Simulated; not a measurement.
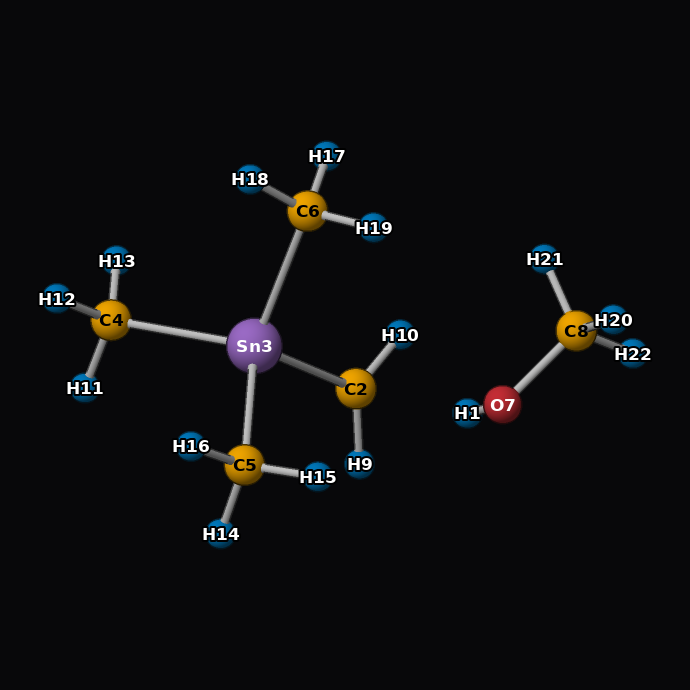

The questions are on Mulliken charges. State: neutral, doublet. The computed structure is the end point of a PBE0-D4/def2-TZVP optimisation. No frequency run is at hand to confirm it as a minimum. Properties computed with UKS PBE0-D4/def2-TZVP, core potentials on Sn.

List the Mulliken charges.

```
atom  value (e)
  H1       0.31
  C2      −0.65
 Sn3       0.99
  C4      −0.65
  C5      −0.66
  C6      −0.67
  O7      −0.44
  C8      −0.21
  H9       0.15
 H10       0.15
 H11       0.14
 H12       0.14
 H13       0.14
 H14       0.14
 H15       0.17
 H16       0.14
 H17       0.14
 H18       0.14
 H19       0.16
 H20       0.13
 H21       0.11
 H22       0.12
```

Mulliken values depend strongly on the basis set and can even reverse the polarity of a bond.

Cost: the PBE0-D4/def2-TZVP run behind this (22 atoms in its input) needed 39 s on one NVIDIA H100 GPU, with 11 threads of AMD EPYC 7R13. The host was shared, and the program was a development build.
